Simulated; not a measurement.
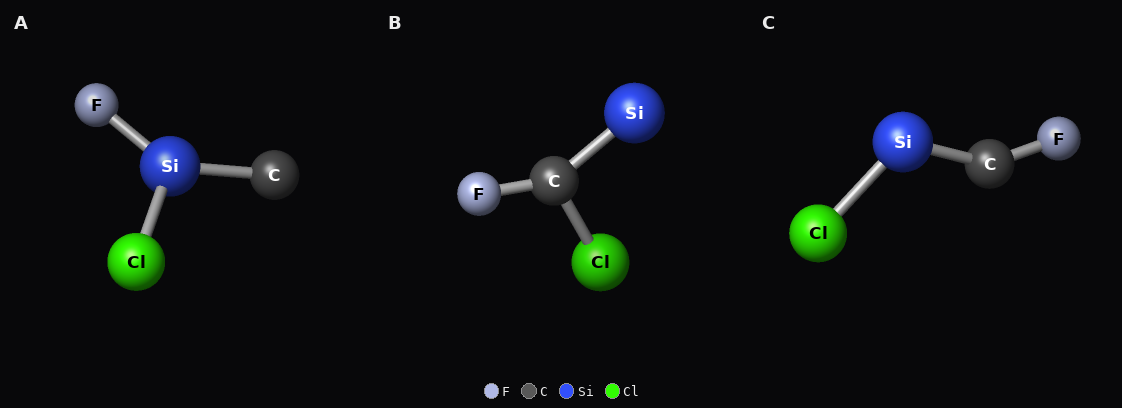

3 stationary structures of one formula. Geometries: PBE-D4/def2-SVP. Electronic energies: PBE-D4/def2-SVP, without zero-point energy. No frequency run is at hand to confirm each as a minimum.

Which structure is the most stable?

B is lowest (Cs); C lies 0.113 eV above it (Cs), A lies 1.009 eV above it (Cs).

Cost: 3 timed runs behind this (inputs of 4 atoms) needed 2.7 to 11 s of wall time each, on 2 threads of Intel Xeon 6975P-C. The hosts were shared with other jobs. The program was a development build.
